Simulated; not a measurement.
# Run report: HfH5O4F, molecular dynamics (part 1 of 3)

- system: HfH5O4F
- method: RKS B3LYP/def2-SVP

It belongs to a series of runs on one base structure; here: dynamics from the highest image of the converged band. Figures and captions count atoms from 1; the log counts them from 0 in places.

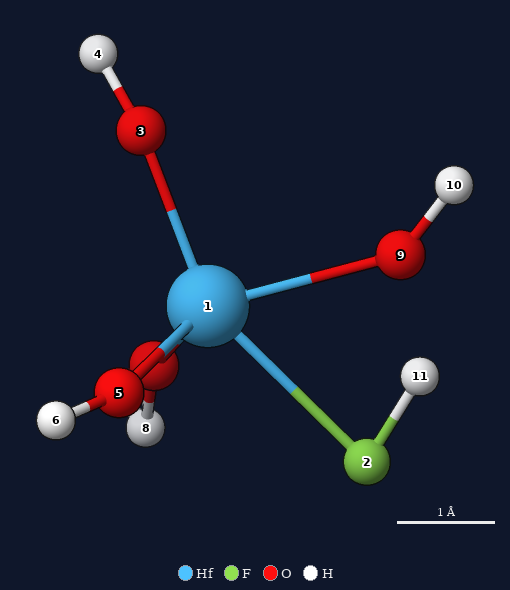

**Figure 1.** The input geometry (ball-and-stick view, seen at a tilt; atoms are numbered from 1 in the order of the input). Sticks mark near contacts. Bond lengths as drawn: F–H 1.08 Å, F–Hf 2.31 Å, Hf–O 1.93 to 2.11 Å and H–O 0.96 Å.

Input:
```yaml
crystal:
  periodic: [false, false, false]
  atoms:
    - { symbol: Hf, position_ang: [0.172418, 0.165863, 0.012986] }
    - { symbol: F, position_ang: [-0.661883, 0.607091, 2.117366] }
    - { symbol: O, position_ang: [1.568322, -0.10149, -1.309243] }
    - { symbol: H, position_ang: [2.138595, -0.552884, -1.931987] }
    - { symbol: O, position_ang: [-1.080679, 1.380128, -0.822771] }
    - { symbol: H, position_ang: [-1.629353, 1.845909, -1.453574] }
    - { symbol: O, position_ang: [-0.532548, -1.633799, 0.215999] }
    - { symbol: H, position_ang: [-1.123885, -2.298437, 0.572291] }
    - { symbol: O, position_ang: [1.418996, 1.054751, 1.459631] }
    - { symbol: H, position_ang: [2.282603, 1.454861, 1.58797] }
    - { symbol: H, position_ang: [0.350615, 0.969105, 2.185032] }
basis:
  gaussian: { orbitals: def2-SVP }
hamiltonian:
  xc: b3lyp
md:
  timestep: 0.5
  n_steps: 200
  ensemble: nve
  temperature: 300.0
  initial_velocities: maxwell_boltzmann
  seed: 10110
```

Machine: 4 threads of Arm Neoverse V2, 24 GiB of memory available, shared host.

Launched with:
```bash
dft run input.yaml --threads 4 --pin off --max-ram 5120MiB --backend cpu --events-out ev --progress --plain --runs-dir out
```

Log:
```
Engine: dft, aarch64-unknown-linux-gnu
Functional definition: B3LYP
  parameter a0 = 0.2
  parameter ax = 0.72
  parameter ac = 0.81
  exchange = (1 - a0 - ax)*slater_x + ax*b88_x + a0*exact_x
  correlation = (1 - ac)*vwn_rpa_c + ac*lyp_c
1308 factors; integrals over basis functions are off by at most 2.5e-4 eV
mean field evaluation 1: about -12272.6075 eV, gradient 1.1e2 eV
mean field evaluation 2: about -12204.8231 eV, gradient 2.1e2 eV
mean field evaluation 4: about -12292.5045 eV, gradient 1.1e1 eV
mean field evaluation 8: about -12292.7262 eV, gradient 7.0e-1 eV
mean field evaluation 16: about -12292.7270 eV, gradient 1.6e-4 eV
mean field -12292.72702664 eV, -451.7493859192 hartree, gradient 1.8e-5 eV, S^2 0.000000; 0 other end points of the search recorded, 0 dependent functions left out
the calculation of the forces begins
reference -12292.72737938 eV, -451.7493988824 hartree; 29, 29 occupied and 98, 98 virtual orbitals, 1308 factors
md step     0: t =     0.00 fs  T =   300.0 K  F+E_penalty+E_count = -12292.72702664 eV  E_kin = 0.349002 eV  conserved = -12292.37802464 eV  (29 SCF iters)
these checks for a lower state are left out or cut short: starts, cluster_reference, orbital_swaps, neighbouring_geometries, increment
1308 factors; integrals over basis functions are off by at most 2.6e-4 eV
mean field -12292.72031336 eV, -451.7491392108 hartree, gradient 1.1e-5 eV, S^2 0.000000; 0 other end points of the search recorded, 0 dependent functions left out
the calculation of the forces begins
reference -12292.72066602 eV, -451.7491521708 hartree; 29, 29 occupied and 98, 98 virtual orbitals, 1308 factors
md step     1: t =     0.50 fs  T =   294.4 K  F+E_penalty+E_count = -12292.72031336 eV  E_kin = 0.342495 eV  conserved = -12292.37781804 eV  (32 SCF iters)
[... from here on the SCF iterations and repeated set-up lines of each step are left out, up to the last step ...]
md step     2: t =     1.00 fs  T =   280.2 K  F+E_penalty+E_count = -12292.70331289 eV  E_kin = 0.325992 eV  conserved = -12292.37732118 eV  (32 SCF iters)
md step     3: t =     1.50 fs  T =   263.8 K  F+E_penalty+E_count = -12292.68367835 eV  E_kin = 0.306879 eV  conserved = -12292.37679979 eV  (32 SCF iters)
md step     4: t =     2.00 fs  T =   251.8 K  F+E_penalty+E_count = -12292.66943883 eV  E_kin = 0.292903 eV  conserved = -12292.37653626 eV  (32 SCF iters)
md step     5: t =     2.50 fs  T =   247.6 K  F+E_penalty+E_count = -12292.66466870 eV  E_kin = 0.288008 eV  conserved = -12292.37666083 eV  (32 SCF iters)
md step     6: t =     3.00 fs  T =   249.6 K  F+E_penalty+E_count = -12292.66749046 eV  E_kin = 0.290416 eV  conserved = -12292.37707428 eV  (32 SCF iters)
md step     7: t =     3.50 fs  T =   252.7 K  F+E_penalty+E_count = -12292.67154082 eV  E_kin = 0.294008 eV  conserved = -12292.37753331 eV  (33 SCF iters)
md step     8: t =     4.00 fs  T =   250.9 K  F+E_penalty+E_count = -12292.66969149 eV  E_kin = 0.291890 eV  conserved = -12292.37780175 eV  (33 SCF iters)
md step     9: t =     4.50 fs  T =   240.7 K  F+E_penalty+E_count = -12292.65776439 eV  E_kin = 0.280017 eV  conserved = -12292.37774779 eV  (33 SCF iters)
md step    10: t =     5.00 fs  T =   222.9 K  F+E_penalty+E_count = -12292.63664112 eV  E_kin = 0.259262 eV  conserved = -12292.37737898 eV  (33 SCF iters)
md step    11: t =     5.50 fs  T =   202.2 K  F+E_penalty+E_count = -12292.61211442 eV  E_kin = 0.235262 eV  conserved = -12292.37685272 eV  (33 SCF iters)
md step    12: t =     6.00 fs  T =   185.6 K  F+E_penalty+E_count = -12292.59235475 eV  E_kin = 0.215916 eV  conserved = -12292.37643886 eV  (33 SCF iters)
md step    13: t =     6.50 fs  T =   178.2 K  F+E_penalty+E_count = -12292.58371803 eV  E_kin = 0.207336 eV  conserved = -12292.37638233 eV  (32 SCF iters)
md step    14: t =     7.00 fs  T =   180.8 K  F+E_penalty+E_count = -12292.58704785 eV  E_kin = 0.210321 eV  conserved = -12292.37672708 eV  (33 SCF iters)
md step    15: t =     7.50 fs  T =   188.9 K  F+E_penalty+E_count = -12292.59704484 eV  E_kin = 0.219775 eV  conserved = -12292.37726951 eV  (33 SCF iters)
md step    16: t =     8.00 fs  T =   195.7 K  F+E_penalty+E_count = -12292.60535767 eV  E_kin = 0.227660 eV  conserved = -12292.37769788 eV  (33 SCF iters)
md step    17: t =     8.50 fs  T =   195.6 K  F+E_penalty+E_count = -12292.60535698 eV  E_kin = 0.227574 eV  conserved = -12292.37778326 eV  (29 SCF iters)
md step    18: t =     9.00 fs  T =   187.6 K  F+E_penalty+E_count = -12292.59569306 eV  E_kin = 0.218202 eV  conserved = -12292.37749085 eV  (33 SCF iters)
md step    19: t =     9.50 fs  T =   175.3 K  F+E_penalty+E_count = -12292.58086576 eV  E_kin = 0.203880 eV  conserved = -12292.37698568 eV  (33 SCF iters)
md step    20: t =    10.00 fs  T =   165.1 K  F+E_penalty+E_count = -12292.56866367 eV  E_kin = 0.192110 eV  conserved = -12292.37655339 eV  (33 SCF iters)
md step    21: t =    10.50 fs  T =   162.7 K  F+E_penalty+E_count = -12292.56575782 eV  E_kin = 0.189313 eV  conserved = -12292.37644462 eV  (33 SCF iters)
md step    22: t =    11.00 fs  T =   169.5 K  F+E_penalty+E_count = -12292.57386845 eV  E_kin = 0.197149 eV  conserved = -12292.37671951 eV  (33 SCF iters)
md step    23: t =    11.50 fs  T =   181.9 K  F+E_penalty+E_count = -12292.58882113 eV  E_kin = 0.211601 eV  conserved = -12292.37721985 eV  (33 SCF iters)
md step    24: t =    12.00 fs  T =   193.6 K  F+E_penalty+E_count = -12292.60292262 eV  E_kin = 0.225236 eV  conserved = -12292.37768634 eV  (33 SCF iters)
md step    25: t =    12.50 fs  T =   198.6 K  F+E_penalty+E_count = -12292.60895928 eV  E_kin = 0.231058 eV  conserved = -12292.37790098 eV  (33 SCF iters)
md step    26: t =    13.00 fs  T =   194.2 K  F+E_penalty+E_count = -12292.60364355 eV  E_kin = 0.225880 eV  conserved = -12292.37776342 eV  (33 SCF iters)
md step    27: t =    13.50 fs  T =   182.1 K  F+E_penalty+E_count = -12292.58920726 eV  E_kin = 0.211888 eV  conserved = -12292.37731974 eV  (33 SCF iters)
md step    28: t =    14.00 fs  T =   168.3 K  F+E_penalty+E_count = -12292.57261252 eV  E_kin = 0.195841 eV  conserved = -12292.37677125 eV  (33 SCF iters)
md step    29: t =    14.50 fs  T =   159.8 K  F+E_penalty+E_count = -12292.56234367 eV  E_kin = 0.185931 eV  conserved = -12292.37641282 eV  (32 SCF iters)
md step    30: t =    15.00 fs  T =   161.1 K  F+E_penalty+E_count = -12292.56387117 eV  E_kin = 0.187405 eV  conserved = -12292.37646578 eV  (32 SCF iters)
md step    31: t =    15.50 fs  T =   171.4 K  F+E_penalty+E_count = -12292.57633763 eV  E_kin = 0.199426 eV  conserved = -12292.37691144 eV  (33 SCF iters)
md step    32: t =    16.00 fs  T =   185.1 K  F+E_penalty+E_count = -12292.59287616 eV  E_kin = 0.215383 eV  conserved = -12292.37749310 eV  (33 SCF iters)
md step    33: t =    16.50 fs  T =   194.8 K  F+E_penalty+E_count = -12292.60451408 eV  E_kin = 0.226625 eV  conserved = -12292.37788905 eV  (33 SCF iters)
md step    34: t =    17.00 fs  T =   195.3 K  F+E_penalty+E_count = -12292.60511357 eV  E_kin = 0.227215 eV  conserved = -12292.37789877 eV  (33 SCF iters)
md step    35: t =    17.50 fs  T =   186.5 K  F+E_penalty+E_count = -12292.59450130 eV  E_kin = 0.216970 eV  conserved = -12292.37753117 eV  (29 SCF iters)
md step    36: t =    18.00 fs  T =   173.1 K  F+E_penalty+E_count = -12292.57834228 eV  E_kin = 0.201350 eV  conserved = -12292.37699188 eV  (33 SCF iters)
md step    37: t =    18.50 fs  T =   161.9 K  F+E_penalty+E_count = -12292.56495005 eV  E_kin = 0.188371 eV  conserved = -12292.37657930 eV  (33 SCF iters)
md step    38: t =    19.00 fs  T =   158.3 K  F+E_penalty+E_count = -12292.56069949 eV  E_kin = 0.184186 eV  conserved = -12292.37651305 eV  (33 SCF iters)
md step    39: t =    19.50 fs  T =   163.2 K  F+E_penalty+E_count = -12292.56666500 eV  E_kin = 0.189865 eV  conserved = -12292.37680027 eV  (33 SCF iters)
md step    40: t =    20.00 fs  T =   173.0 K  F+E_penalty+E_count = -12292.57846771 eV  E_kin = 0.201214 eV  conserved = -12292.37725352 eV  (33 SCF iters)
md step    41: t =    20.50 fs  T =   181.8 K  F+E_penalty+E_count = -12292.58910568 eV  E_kin = 0.211478 eV  conserved = -12292.37762769 eV  (33 SCF iters)
md step    42: t =    21.00 fs  T =   184.8 K  F+E_penalty+E_count = -12292.59276495 eV  E_kin = 0.215021 eV  conserved = -12292.37774429 eV  (33 SCF iters)
md step    43: t =    21.50 fs  T =   180.6 K  F+E_penalty+E_count = -12292.58766346 eV  E_kin = 0.210117 eV  conserved = -12292.37754692 eV  (33 SCF iters)
md step    44: t =    22.00 fs  T =   171.8 K  F+E_penalty+E_count = -12292.57694011 eV  E_kin = 0.199817 eV  conserved = -12292.37712287 eV  (33 SCF iters)
md step    45: t =    22.50 fs  T =   163.8 K  F+E_penalty+E_count = -12292.56721481 eV  E_kin = 0.190517 eV  conserved = -12292.37669765 eV  (33 SCF iters)
md step    46: t =    23.00 fs  T =   162.0 K  F+E_penalty+E_count = -12292.56503663 eV  E_kin = 0.188496 eV  conserved = -12292.37654063 eV  (33 SCF iters)
md step    47: t =    23.50 fs  T =   168.5 K  F+E_penalty+E_count = -12292.57278432 eV  E_kin = 0.196001 eV  conserved = -12292.37678285 eV  (33 SCF iters)
md step    48: t =    24.00 fs  T =   180.0 K  F+E_penalty+E_count = -12292.58673128 eV  E_kin = 0.209433 eV  conserved = -12292.37729869 eV  (33 SCF iters)
md step    49: t =    24.50 fs  T =   190.1 K  F+E_penalty+E_count = -12292.59896516 eV  E_kin = 0.221181 eV  conserved = -12292.37778391 eV  (33 SCF iters)
md step    50: t =    25.00 fs  T =   192.6 K  F+E_penalty+E_count = -12292.60200752 eV  E_kin = 0.224048 eV  conserved = -12292.37795920 eV  (33 SCF iters)
md step    51: t =    25.50 fs  T =   185.2 K  F+E_penalty+E_count = -12292.59312508 eV  E_kin = 0.215400 eV  conserved = -12292.37772500 eV  (33 SCF iters)
md step    52: t =    26.00 fs  T =   170.8 K  F+E_penalty+E_count = -12292.57590781 eV  E_kin = 0.198708 eV  conserved = -12292.37720029 eV  (33 SCF iters)
md step    53: t =    26.50 fs  T =   156.2 K  F+E_penalty+E_count = -12292.55843171 eV  E_kin = 0.181768 eV  conserved = -12292.37666420 eV  (30 SCF iters)
md step    54: t =    27.00 fs  T =   148.3 K  F+E_penalty+E_count = -12292.54894808 eV  E_kin = 0.172537 eV  conserved = -12292.37641154 eV  (33 SCF iters)
md step    55: t =    27.50 fs  T =   150.2 K  F+E_penalty+E_count = -12292.55135883 eV  E_kin = 0.174781 eV  conserved = -12292.37657799 eV  (33 SCF iters)
md step    56: t =    28.00 fs  T =   159.9 K  F+E_penalty+E_count = -12292.56312110 eV  E_kin = 0.186061 eV  conserved = -12292.37705991 eV  (33 SCF iters)
md step    57: t =    28.50 fs  T =   171.2 K  F+E_penalty+E_count = -12292.57678682 eV  E_kin = 0.199190 eV  conserved = -12292.37759691 eV  (32 SCF iters)
md step    58: t =    29.00 fs  T =   177.1 K  F+E_penalty+E_count = -12292.58398477 eV  E_kin = 0.206053 eV  conserved = -12292.37793146 eV  (32 SCF iters)
md step    59: t =    29.50 fs  T =   173.3 K  F+E_penalty+E_count = -12292.57947102 eV  E_kin = 0.201556 eV  conserved = -12292.37791534 eV  (32 SCF iters)
md step    60: t =    30.00 fs  T =   159.9 K  F+E_penalty+E_count = -12292.56350941 eV  E_kin = 0.185961 eV  conserved = -12292.37754858 eV  (32 SCF iters)
md step    61: t =    30.50 fs  T =   141.7 K  F+E_penalty+E_count = -12292.54184826 eV  E_kin = 0.164856 eV  conserved = -12292.37699215 eV  (32 SCF iters)
md step    62: t =    31.00 fs  T =   126.0 K  F+E_penalty+E_count = -12292.52312908 eV  E_kin = 0.146598 eV  conserved = -12292.37653091 eV  (32 SCF iters)
md step    63: t =    31.50 fs  T =   118.6 K  F+E_penalty+E_count = -12292.51445774 eV  E_kin = 0.138028 eV  conserved = -12292.37642933 eV  (32 SCF iters)
md step    64: t =    32.00 fs  T =   120.9 K  F+E_penalty+E_count = -12292.51739782 eV  E_kin = 0.140653 eV  conserved = -12292.37674495 eV  (32 SCF iters)
md step    65: t =    32.50 fs  T =   128.8 K  F+E_penalty+E_count = -12292.52712193 eV  E_kin = 0.149845 eV  conserved = -12292.37727681 eV  (32 SCF iters)
md step    66: t =    33.00 fs  T =   135.6 K  F+E_penalty+E_count = -12292.53544917 eV  E_kin = 0.157739 eV  conserved = -12292.37770972 eV  (32 SCF iters)
md step    67: t =    33.50 fs  T =   135.7 K  F+E_penalty+E_count = -12292.53566714 eV  E_kin = 0.157856 eV  conserved = -12292.37781087 eV  (32 SCF iters)
md step    68: t =    34.00 fs  T =   127.8 K  F+E_penalty+E_count = -12292.52616680 eV  E_kin = 0.148628 eV  conserved = -12292.37753842 eV  (32 SCF iters)
md step    69: t =    34.50 fs  T =   115.3 K  F+E_penalty+E_count = -12292.51112611 eV  E_kin = 0.134078 eV  conserved = -12292.37704796 eV  (32 SCF iters)
md step    70: t =    35.00 fs  T =   104.4 K  F+E_penalty+E_count = -12292.49809003 eV  E_kin = 0.121471 eV  conserved = -12292.37661861 eV  (32 SCF iters)
md step    71: t =    35.50 fs  T =   100.7 K  F+E_penalty+E_count = -12292.49365808 eV  E_kin = 0.117156 eV  conserved = -12292.37650184 eV  (32 SCF iters)
md step    72: t =    36.00 fs  T =   105.6 K  F+E_penalty+E_count = -12292.49963316 eV  E_kin = 0.122869 eV  conserved = -12292.37676423 eV  (29 SCF iters)
md step    73: t =    36.50 fs  T =   115.8 K  F+E_penalty+E_count = -12292.51199109 eV  E_kin = 0.134741 eV  conserved = -12292.37724982 eV  (32 SCF iters)
md step    74: t =    37.00 fs  T =   125.1 K  F+E_penalty+E_count = -12292.52323347 eV  E_kin = 0.145541 eV  conserved = -12292.37769291 eV  (32 SCF iters)
md step    75: t =    37.50 fs  T =   127.7 K  F+E_penalty+E_count = -12292.52648065 eV  E_kin = 0.148612 eV  conserved = -12292.37786843 eV  (32 SCF iters)
md step    76: t =    38.00 fs  T =   121.5 K  F+E_penalty+E_count = -12292.51902086 eV  E_kin = 0.141341 eV  conserved = -12292.37768000 eV  (32 SCF iters)
md step    77: t =    38.50 fs  T =   108.9 K  F+E_penalty+E_count = -12292.50383292 eV  E_kin = 0.126637 eV  conserved = -12292.37719603 eV  (32 SCF iters)
md step    78: t =    39.00 fs  T =    96.1 K  F+E_penalty+E_count = -12292.48845528 eV  E_kin = 0.111806 eV  conserved = -12292.37664923 eV  (33 SCF iters)
md step    79: t =    39.50 fs  T =    90.2 K  F+E_penalty+E_count = -12292.48131835 eV  E_kin = 0.104971 eV  conserved = -12292.37634717 eV  (33 SCF iters)
md step    80: t =    40.00 fs  T =    95.0 K  F+E_penalty+E_count = -12292.48703531 eV  E_kin = 0.110552 eV  conserved = -12292.37648349 eV  (32 SCF iters)
md step    81: t =    40.50 fs  T =   108.7 K  F+E_penalty+E_count = -12292.50349904 eV  E_kin = 0.126511 eV  conserved = -12292.37698767 eV  (33 SCF iters)
md step    82: t =    41.00 fs  T =   125.0 K  F+E_penalty+E_count = -12292.52295525 eV  E_kin = 0.145384 eV  conserved = -12292.37757090 eV  (32 SCF iters)
md step    83: t =    41.50 fs  T =   136.2 K  F+E_penalty+E_count = -12292.53638563 eV  E_kin = 0.158464 eV  conserved = -12292.37792143 eV  (32 SCF iters)
md step    84: t =    42.00 fs  T =   137.9 K  F+E_penalty+E_count = -12292.53832559 eV  E_kin = 0.160453 eV  conserved = -12292.37787227 eV  (33 SCF iters)
md step    85: t =    42.50 fs  T =   130.7 K  F+E_penalty+E_count = -12292.52950835 eV  E_kin = 0.152048 eV  conserved = -12292.37746006 eV  (33 SCF iters)
md step    86: t =    43.00 fs  T =   119.8 K  F+E_penalty+E_count = -12292.51631331 eV  E_kin = 0.139413 eV  conserved = -12292.37689984 eV  (33 SCF iters)
md step    87: t =    43.50 fs  T =   112.5 K  F+E_penalty+E_count = -12292.50740629 eV  E_kin = 0.130918 eV  conserved = -12292.37648785 eV  (33 SCF iters)
md step    88: t =    44.00 fs  T =   114.1 K  F+E_penalty+E_count = -12292.50916043 eV  E_kin = 0.132720 eV  conserved = -12292.37644058 eV  (33 SCF iters)
md step    89: t =    44.50 fs  T =   125.1 K  F+E_penalty+E_count = -12292.52233689 eV  E_kin = 0.145574 eV  conserved = -12292.37676309 eV  (33 SCF iters)
md step    90: t =    45.00 fs  T =   141.6 K  F+E_penalty+E_count = -12292.54197515 eV  E_kin = 0.164713 eV  conserved = -12292.37726177 eV  (29 SCF iters)
md step    91: t =    45.50 fs  T =   157.0 K  F+E_penalty+E_count = -12292.56033495 eV  E_kin = 0.182657 eV  conserved = -12292.37767807 eV  (33 SCF iters)
md step    92: t =    46.00 fs  T =   166.0 K  F+E_penalty+E_count = -12292.57091906 eV  E_kin = 0.193099 eV  conserved = -12292.37781974 eV  (33 SCF iters)
md step    93: t =    46.50 fs  T =   166.7 K  F+E_penalty+E_count = -12292.57152669 eV  E_kin = 0.193900 eV  conserved = -12292.37762657 eV  (33 SCF iters)
md step    94: t =    47.00 fs  T =   161.6 K  F+E_penalty+E_count = -12292.56519162 eV  E_kin = 0.187995 eV  conserved = -12292.37719681 eV  (33 SCF iters)
md step    95: t =    47.50 fs  T =   156.3 K  F+E_penalty+E_count = -12292.55859000 eV  E_kin = 0.181824 eV  conserved = -12292.37676615 eV  (33 SCF iters)
md step    96: t =    48.00 fs  T =   156.2 K  F+E_penalty+E_count = -12292.55836082 eV  E_kin = 0.181769 eV  conserved = -12292.37659144 eV  (32 SCF iters)
md step    97: t =    48.50 fs  T =   163.7 K  F+E_penalty+E_count = -12292.56719445 eV  E_kin = 0.190419 eV  conserved = -12292.37677589 eV  (33 SCF iters)
md step    98: t =    49.00 fs  T =   176.3 K  F+E_penalty+E_count = -12292.58227156 eV  E_kin = 0.205078 eV  conserved = -12292.37719393 eV  (33 SCF iters)
md step    99: t =    49.50 fs  T =   188.7 K  F+E_penalty+E_count = -12292.59714126 eV  E_kin = 0.219546 eV  conserved = -12292.37759483 eV  (33 SCF iters)
md step   100: t =    50.00 fs  T =   195.8 K  F+E_penalty+E_count = -12292.60555558 eV  E_kin = 0.227787 eV  conserved = -12292.37776809 eV  (33 SCF iters)
md step   101: t =    50.50 fs  T =   195.3 K  F+E_penalty+E_count = -12292.60478251 eV  E_kin = 0.227146 eV  conserved = -12292.37763649 eV  (33 SCF iters)
md step   102: t =    51.00 fs  T =   188.8 K  F+E_penalty+E_count = -12292.59686189 eV  E_kin = 0.219590 eV  conserved = -12292.37727154 eV  (33 SCF iters)
md step   103: t =    51.50 fs  T =   181.0 K  F+E_penalty+E_count = -12292.58747145 eV  E_kin = 0.210603 eV  conserved = -12292.37686819 eV  (33 SCF iters)
md step   104: t =    52.00 fs  T =   177.3 K  F+E_penalty+E_count = -12292.58286193 eV  E_kin = 0.206203 eV  conserved = -12292.37665888 eV  (32 SCF iters)
```

Cost: the B3LYP/def2-SVP dynamics run behind this (11 atoms in its input) took 6.8 min (wall time) on 4 threads of Arm Neoverse V2. The machine was shared, and the program was a development build.
